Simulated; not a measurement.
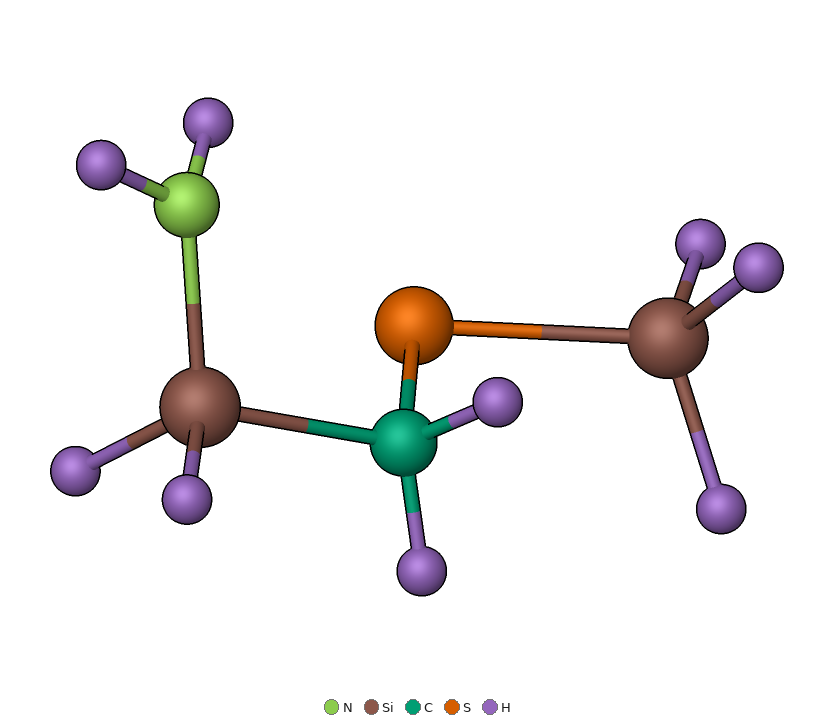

(Drawn from a calculation with the program.)

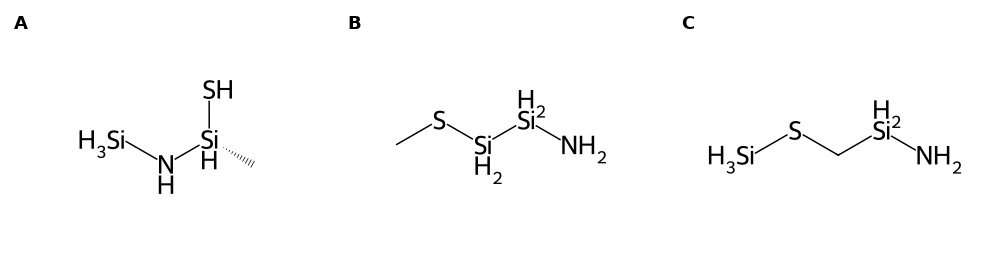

**The first picture shows one of the molecules drawn in the second. Which?**

C, `N[SiH2]CS[SiH3]`.

Cost: 3 timed runs behind this needed 23 to 92 s of wall time each, on 2 threads of AMD EPYC 7R13, plus one NVIDIA H100 GPU for 2 of the runs. Shared hosts and GPUs; development build.
